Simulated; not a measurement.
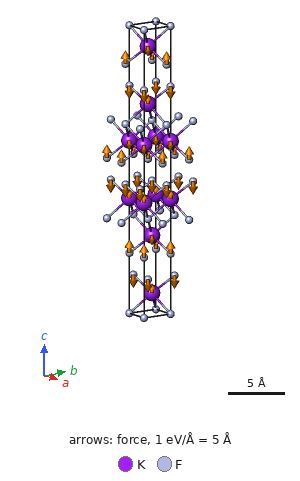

Starting geometry of crystalline K2F3 (built on the tetradymite_166 type) with the computed forces as orange arrows. The picture is a ball-and-stick view of the conventional cell (3 times the calculation's cell), seen slightly off an axis. Lengths and directions refer to the drawn axes.

Case: tetradymite type (R-3m, No. 166).

The calculation used DFT PBE, scalar-relativistic, plane waves, PAW. Set-up: plane-wave cutoff 420 eV; k-point mesh 12 × 12 × 12; occupations gaussian; smearing width 0.1 eV; collinear spin; cell and atoms relaxed; force threshold 0.01 eV/Å; at most 80 steps.

### Is this structure relaxed? If not, where do the atoms go?

It isn't relaxed: the largest force vector, on F atoms, is 0.25 eV/Å. Measured relative to the changing cell, the final displacements run against the starting forces (cosine between the two patterns −0.60). Over 15 accepted moves (18 points after the start) the energy falls by 125 meV per atom. The largest force component goes from 0.25 to 0.00071 eV/Å. The pressure goes from −0.19 to 0.00 GPa. At 3 points the geometry stayed and the basis and grid were re-selected for the new cell (energy shift of 2.5 meV per atom at most each time). The largest moves relative to the cell, 0.78 Å, are those of F atoms. By element the largest moves are F 0.78 Å, K 0.24 Å. The drawn cell changes as follows: a = b 3.759 → 3.978 Å (+5.8 %), c 26.137 → 19.860 Å (−24.0 %); the volume changes by −14.9 %. Near-neighbour distances that change, for instance: K–K 5.227 → 3.499 Å, F–K 4.318 → 2.933 Å, F–K 2.635 → 2.842 Å, F–K 2.783 → 2.776 Å. New near contacts form: F–K (4.32 → 2.93 Å). Bond angles that change, for instance: K–F–K 95.0° → 88.5°, K–F–K 85.0° → 91.5°, F–K–F 85.0° → 91.5°. The space group stays R-3m (No. 166).

Run time: the PBE cell relaxation behind this (5 atoms in its input) took 10 min on one thread of Intel Xeon 6975P-C (Granite Rapids), with a peak memory of 0.95 GiB. The command was `dft run input.yaml --threads 1 --pin off --max-ram 2560MiB --backend cpu --events-out ev --progress --plain --runs-dir out`. The host was shared with other jobs. The program was a development build.
